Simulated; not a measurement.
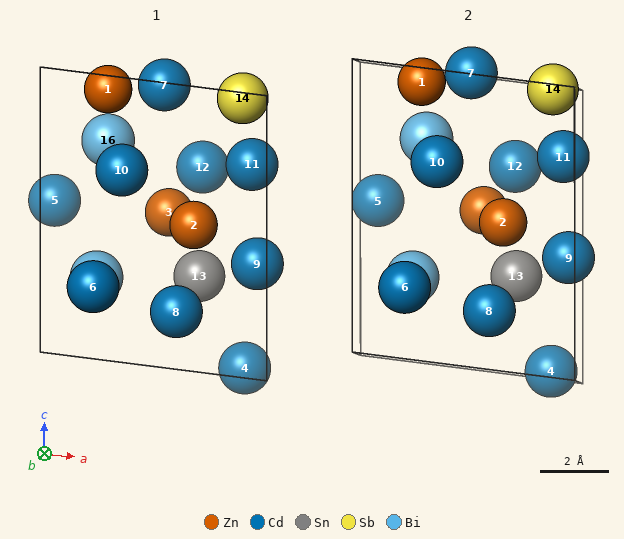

Two geometries of solid Zn$_{3}$Cd$_{9}$SnBi$_{2}$Sb (a generated structure, set up in P1) (coarse preliminary run), drawn at one scale. One is the start of a relaxation, the other its converged end. The picture is a spheres-only view of the cell of the calculation, seen along the b axis.

Theory: DFT r2SCAN, scalar-relativistic, plane waves, PAW. Set-up: plane-wave cutoff 500 eV; k-point mesh 3 × 3 × 3; occupations gaussian; smearing width 0.1 eV; no spin polarisation; cell and atoms relaxed; force threshold 0.04 eV/Å; at most 25 steps.

Question: Which one is relaxed?

Answer: Structure 2 is the relaxed one. Case: elements placed on the bcc lattice with unlike neighbours, relaxed further on a centred mesh. The energy falls by 10.6 meV per atom in 5 accepted moves (7 points after the start). The largest force component goes from 0.17 to 0.039 eV/Å. The pressure goes from 0.49 to 0.05 GPa. The line search rejected the trial step at point 4 of the run. At 1 point the geometry stayed and the basis and grid were re-selected for the new cell (energy shift of 0.3 meV per atom at most each time). The largest move relative to the cell is that of a Cd atom, 0.26 Å roughly along [−3 −1 −1]. Largest moves by element: Cd 0.26 Å, Sb 0.19 Å, Bi 0.12 Å, Sn 0.08 Å, Zn 0.08 Å. Cell: a 6.755 → 6.662 Å (−1.4 %), b 6.846 → 6.897 Å (+0.8 %), c 8.596 → 8.862 Å (+3.1 %), α 101.5° → 102.8°, β 97.9° → 98.4°, γ 86.1° → 81.8°. Volume +1.2 %. Near-neighbour distances that change, for instance: Cd–Cd 3.511 → 3.190 Å, Bi–Cd 3.723 → 3.995 Å, Bi–Cd 3.264 → 3.524 Å, Bi–Cd 3.401 → 3.163 Å. Among the angles between lasting bonds that change: Sb–Cd–Bi 118.1° → 106.7°, Cd–Cd–Cd 85.9° → 94.8°, Cd–Cd–Sb 125.8° → 134.4°. The space group stays P1 (No. 1). Cost: 2.9 min on 4 threads of AMD EPYC 9R45 96-Core Processor (Zen 5), on a shared host, peak memory 3 GiB.
